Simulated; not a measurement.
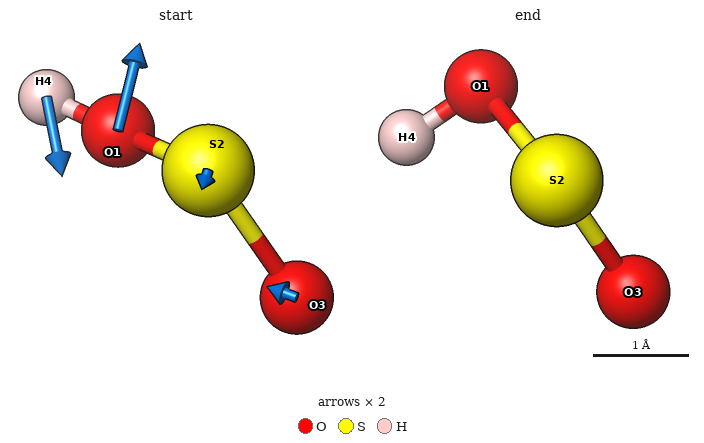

The structure of HSO₂ (charge −1) before (left) and after (right) a relaxation, at one scale. The blue arrows give the displacements, 2 times their true length.

The picture is a ball-and-stick view, seen from a free direction.

The calculation used RKS PBE-D4/def2-SVPD. Settings: force threshold 0.03 eV/Å; at most 250 steps.

What changed between the two?

Answer. After 8 accepted moves (9 points after the start) the energy has fallen by 2.118 eV. Largest force component: 5.8 eV/Å at the start, 0.021 eV/Å at the end. The line search rejected the trial step at point 5 of the run, counted from 0. O1 moves most after the best rigid fit: 0.50 Å. By element the largest moves are O 0.50 Å, H 0.45 Å, S 0.12 Å. Some distances before and after: O1–S2 1.534 → 1.832 Å, S2–O3 1.737 → 1.584 Å, O1–H4 0.970 → 0.974 Å. Among the angles between lasting bonds that change: S2–O1–H4 163.8° → 102.0°. The run took 9 s on 2 threads of Arm Neoverse V1, on a shared host.
